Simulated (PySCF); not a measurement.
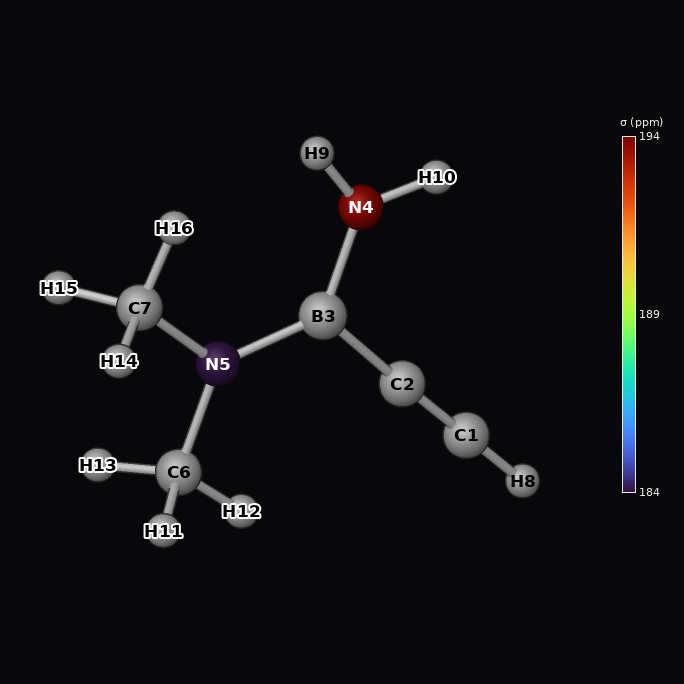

Atoms are coloured by their isotropic NMR shieldings (N only, the others grey). The geometry was computed by an optimisation with PBE0-D3(BJ)/def2-SVP. No frequency run is at hand to confirm it as a minimum. Properties computed with GIAO PBE0/pcSseg-1 NMR shielding, non-relativistic, IEF-PCM acetone (PySCF 2.14.0).

Give the isotropic NMR shieldings of the N atoms atom by atom.

```json
{"atom": "N4", "σ (ppm)": "193.9"}
{"atom": "N5", "σ (ppm)": "184.0"}
```

The PBE0/pcSseg-1 NMR shielding run behind this (16 atoms in its input) needed 31 s on one thread (processor not recorded).
